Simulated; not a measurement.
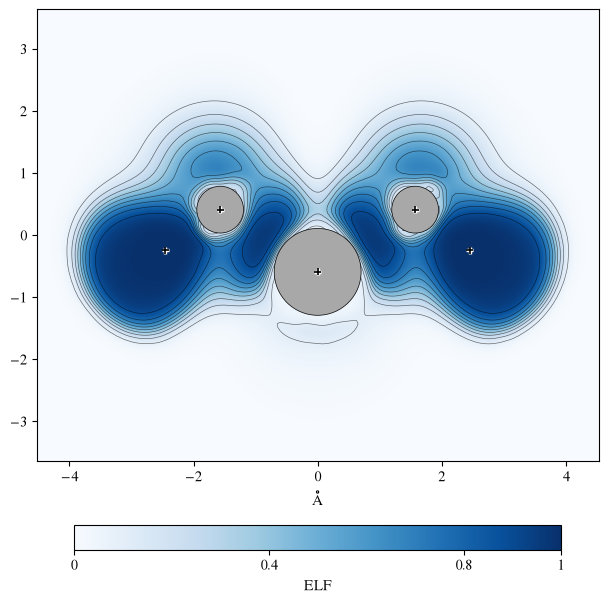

The electron localisation function on a plane through atoms (crosses mark nuclei in the plane; grey discs cover the cores).

Method: isolated molecule in a Gaussian basis; Kohn-Sham density functional theory, functional PBE0.

Candidates:
A. Ga2H5N (SMILES [GaH2][NH][GaH2])
B. C2H6F2Si (SMILES C[Si](C)(F)F)
C. CH5GeLi (SMILES [Li][GeH2][CH3])

Which candidate gave the map?

Answer. Candidate B: C2H6F2Si on the plane of atoms Si5, C1 and H6, which holds C, Si and H. C–Si (1.86 Å): the ELF peaks at about 0.95 between the atoms: a shared electron pair. C–H (1.10 Å): the ELF climbs to about 1 towards the hydrogen, as it does in any bond to H; a covalent bond by its length.

Run times: 3 timed runs behind this (inputs of 8 to 11 atoms) took 6.3 to 19 s of wall time each, on 1 to 2 threads of Arm Neoverse V1. The hosts were shared with other jobs. The program was a development build.
